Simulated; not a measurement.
# Atomic calculation, with input and output: Cm⁺

System: the Cm⁺ ion in the configuration [Rn] 5f6 6d1 7s2 (high spin).
Method: scalar-relativistic Kohn-Sham, r2SCAN, spin-polarised, spherical densities, finite nucleus (the in-house radial solver).

**Input file**
```
Z 96
configuration [Rn] 5f6 6d1 7s2
relativity scalar-relativistic
functional r2scan,r2scan
spin polarised
nucleus finite rms 5.8153 fm
c 137.035999084
```

Energies in input and log are in hartree, lengths in bohr (the nuclear radius in fm).

**Output**
```
1s      1   1.0000       -4735.37789817
2s      1   1.0000        -902.05910186
2p      1   3.0000        -738.14211119
3s      1   1.0000        -231.95575088
3p      1   3.0000        -186.76539696
3d      1   5.0000        -149.91922953
4s      1   1.0000         -61.36527598
4p      1   3.0000         -46.57680714
4d      1   5.0000         -32.48825851
4f      1   7.0000         -17.91689794
5s      1   1.0000         -14.44745413
5p      1   3.0000          -9.81332002
5d      1   5.0000          -5.09200330
5f      1   6.0000          -0.75994751
6s      1   1.0000          -2.58324293
6p      1   3.0000          -1.41506918
6d      1   1.0000          -0.38951283
7s      1   1.0000          -0.42731735
1s      2   1.0000       -4735.37812615
2s      2   1.0000        -902.05826815
2p      2   3.0000        -738.14110363
3s      2   1.0000        -231.91553903
3p      2   3.0000        -186.72304830
3d      2   5.0000        -149.88657380
4s      2   1.0000         -61.34616502
4p      2   3.0000         -46.56473989
4d      2   5.0000         -32.47283369
4f      2   7.0000         -17.88332151
5s      2   1.0000         -14.33161233
5p      2   3.0000          -9.65329697
5d      2   5.0000          -4.89813778
5f      2   0.0000          -0.56810038
6s      2   1.0000          -2.42488426
6p      2   3.0000          -1.29745888
6d      2   0.0000          -0.31970518
7s      2   1.0000          -0.38976551
Etot -31202.732281176362
Ekin 37341.12452308315
Encl -79520.48741880505
Eh 11486.323938196194
Exc -509.69332365065793
err 5.404573417880157e-06
it 12
```

**Orbitals**

| orbital | occupation | energy (eV) | ⟨r⟩ (bohr) | outer maximum (bohr) |
| --- | --- | --- | --- | --- |
| 1s down | 1 | −128856.2 | 0.01280 | 0.00751 |
| 1s up | 1 | −128856.2 | 0.01280 | 0.00751 |
| 2s up | 1 | −24546.3 | 0.05370 | 0.0452 |
| 2s down | 1 | −24546.3 | 0.05370 | 0.0452 |
| 2p up | 3 | −20085.9 | 0.05065 | 0.0391 |
| 2p down | 3 | −20085.8 | 0.05065 | 0.0391 |
| 3s up | 1 | −6311.8 | 0.1386 | 0.128 |
| 3s down | 1 | −6310.7 | 0.1386 | 0.128 |
| 3p up | 3 | −5082.1 | 0.1438 | 0.132 |
| 3p down | 3 | −5081.0 | 0.1438 | 0.132 |
| 3d up | 5 | −4079.5 | 0.1312 | 0.108 |
| 3d down | 5 | −4078.6 | 0.1312 | 0.108 |
| 4s up | 1 | −1669.8 | 0.2987 | 0.285 |
| 4s down | 1 | −1669.3 | 0.2988 | 0.285 |
| 4p up | 3 | −1267.4 | 0.3233 | 0.306 |
| 4p down | 3 | −1267.1 | 0.3234 | 0.306 |
| 4d up | 5 | −884.051 | 0.3349 | 0.309 |
| 4d down | 5 | −883.631 | 0.3349 | 0.309 |
| 4f up | 7 | −487.544 | 0.3276 | 0.267 |
| 4f down | 7 | −486.630 | 0.3275 | 0.267 |
| 5s up | 1 | −393.135 | 0.6161 | 0.587 |
| 5s down | 1 | −389.983 | 0.6137 | 0.586 |
| 5p up | 3 | −267.034 | 0.6940 | 0.654 |
| 5p down | 3 | −262.680 | 0.6910 | 0.651 |
| 5d up | 5 | −138.560 | 0.8038 | 0.731 |
| 5d down | 5 | −133.285 | 0.8011 | 0.729 |
| 6s up | 1 | −70.294 | 1.329 | 1.23 |
| 6s down | 1 | −65.984 | 1.348 | 1.23 |
| 6p up | 3 | −38.506 | 1.630 | 1.46 |
| 6p down | 3 | −35.306 | 1.660 | 1.47 |
| 5f up | 6 | −20.679 | 1.159 | 0.907 |
| 5f down | 0 | −15.459 | 1.195 | 0.906 |
| 7s up | 1 | −11.628 | 3.316 | 2.97 |
| 7s down | 1 | −10.606 | 3.515 | 3.12 |
| 6d up | 1 | −10.599 | 2.513 | 2.03 |
| 6d down | 0 | −8.700 | 2.698 | 2.09 |

**Slater integrals of the outer shells (hartree)**

| integral | value |
| --- | --- |
| F0(6d,6d) | 0.3600 |
| F2(6d,6d) | 0.1890 |
| F4(6d,6d) | 0.1253 |
| F0(6d,7s) | 0.3016 |
| G2(6d,7s) | 0.1107 |
| F0(6d,5f) | 0.4482 |
| F2(6d,5f) | 0.1445 |
| F4(6d,5f) | 0.0760 |

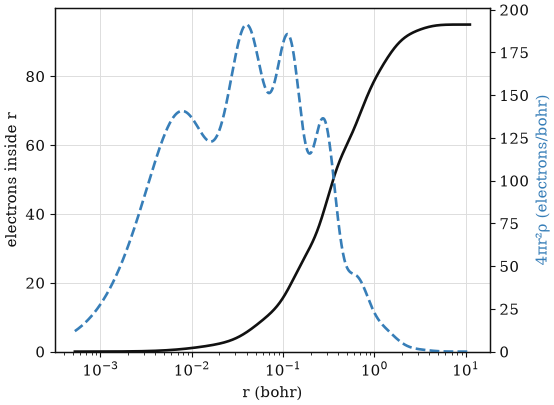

*The number of electrons inside radius r (solid) and the radial density 4πr²ρ (dashed).*

The count levels off at 95 electrons. Half of them lie within 0.331 bohr, 90 % within 1.40 bohr and 99 % within 3.61 bohr. The radial density has minima at 0.0161, 0.0702 and 0.195 bohr, where the count stands at 1.8, 10.8 and 30.1; these part the shells that the density resolves.

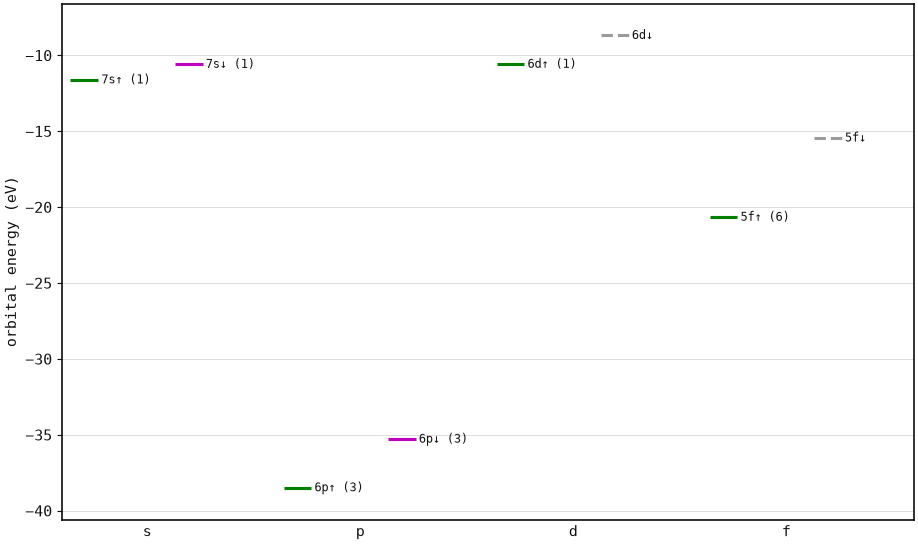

*The outer levels are drawn by angular momentum (occupations in brackets, up spins at the left of each column and down spins at the right, empty levels dashed).*

The highest occupied level is 6d up at −10.6 eV. From the top down the occupied levels run 6d up (−10.6 eV), 7s down (−10.6 eV), 7s up (−11.6 eV), 5f up (−20.7 eV), 6p down (−35.3 eV), 6p up (−38.5 eV). The lowest empty level drawn is 5f down at −15.5 eV. The largest exchange splitting (down less up) among the shells drawn in both spins is that of 5f, 5.22 eV. The order isn't aufbau: the empty 5f down level lies under the highest occupied one.

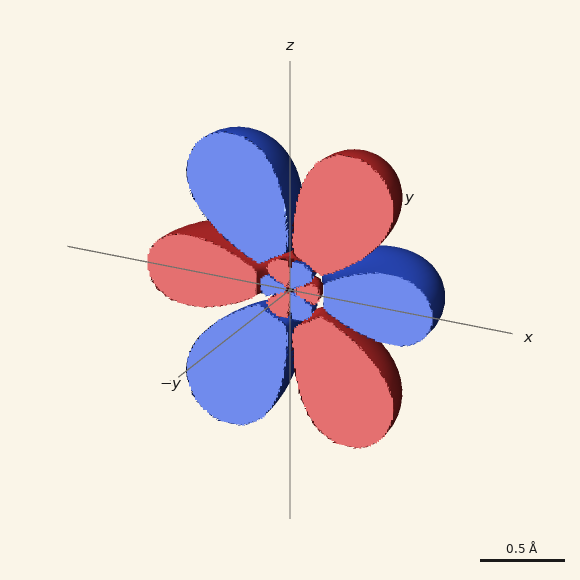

*The 5f(xz²) orbital of up spin. The surface of constant |ψ| that holds about 85 % of the electron is drawn, red where ψ is positive and blue where it is negative, with the half in front of the xz plane cut away and the cut face painted. The radial function comes from the spherical calculation and is multiplied by a real spherical harmonic; the overall sign is chosen so that the largest lobe of P(r) is positive; at the scalar-relativistic level it is the large component.*

It has the nodal plane yz and two cones about z and 1 radial node, at r = 0.401 bohr. The outermost maximum of P² lies at 0.907 bohr, ⟨r⟩ = 1.16 bohr, 90 % of the charge lies within 1.82 bohr, and the eigenvalue is −20.7 eV, with 6 electrons in the shell for this spin.

**Summary**

- outcome: converged
- total energy: −31202.7323 hartree
- kinetic energy: 37341.1245 hartree
- electron–nucleus energy: −79520.4874 hartree
- Hartree energy: 11486.3239 hartree
- exchange–correlation energy: −509.693324 hartree
- radius at density 0.001 e/bohr³: 4.84 bohr
- SCF iterations: 12
- hardware: 1 CPU thread, shared host

Timing: the run behind this took 0.31 s of wall time on one thread (processor not recorded).
